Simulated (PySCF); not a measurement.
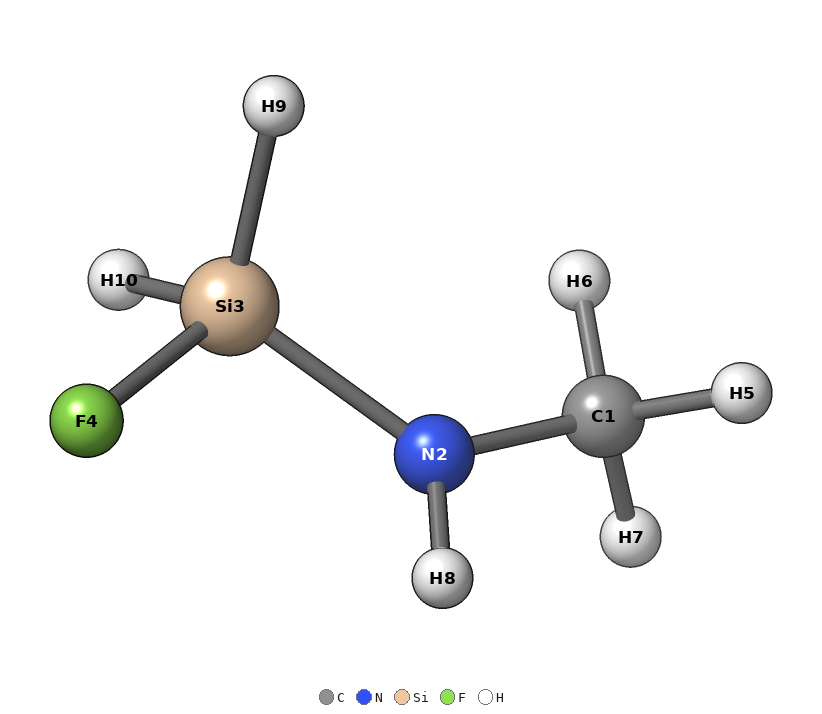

The computed structure is the end point of a PBE0-D3(BJ)/def2-SVP optimisation. No frequency run is at hand to confirm it as a minimum. Properties computed with delta-SCF UKS SCAN, pcX-2 on the ionised atom, pcseg-1 elsewhere, spin-free X2C (PySCF 2.14.0).

Give the core-electron binding energies (to vacuum; p and d levels without spin–orbit splitting) of C1 1s, N2 1s, Si3 1s, Si3 2p, F4 1s.

```json
{"atom": "C1", "level": "1s", "binding energy (eV)": "292.0"}
{"atom": "N2", "level": "1s", "binding energy (eV)": "404.8"}
{"atom": "Si3", "level": "1s", "binding energy (eV)": "1848.1"}
{"atom": "Si3", "level": "2p", "binding energy (eV)": "108.3"}
{"atom": "F4", "level": "1s", "binding energy (eV)": "692.3"}
```

Cost: the PySCF run behind this (10 atoms in its input) took 18 s of wall time on one thread (processor not recorded).
